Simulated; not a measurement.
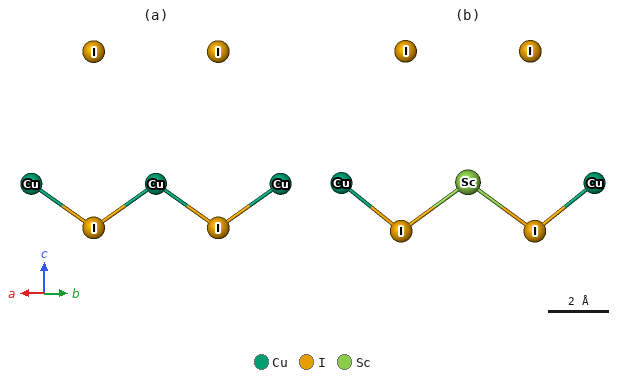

Left: perfect CuI. Right: the same region with one point defect, after relaxing the atoms in a supercell of 64 sites. A ball-and-stick model of the atoms within 5.4 Å of one point, in a slice 3.4 Å thick across the line of sight, seen along [110].

Level of theory: DFT, PBEsol, PAW, plane waves. (plane-wave cutoff 420 eV; k-point mesh 1 × 1 × 1; mesh shifted by (0.25, 0.25, 0.25); no spin polarisation) Fermi-Dirac smearing of 0.01 eV. The axes drawn are those of the host's conventional cell.

### Which defect is it?

A copper atom is replaced by scandium.

The charge state of the cell is 0.

### What does the relaxation do around it?

In the host the Cu atom has 4 I at 2.57 Å; the Sc atom ends with 4 I at 2.78 to 2.79 Å. Of the host's atoms, an iodine atom moves furthest from its site, by 0.29 Å. The Sc atom itself moves 0.08 Å from where it was put.

The PBEsol relaxation behind this (64 atoms in its input) took 9.7 s (wall time) on one NVIDIA GB200 GPU, with 8 threads of Arm Neoverse V2. The machine was shared, so the time is rough. The program was a development build.
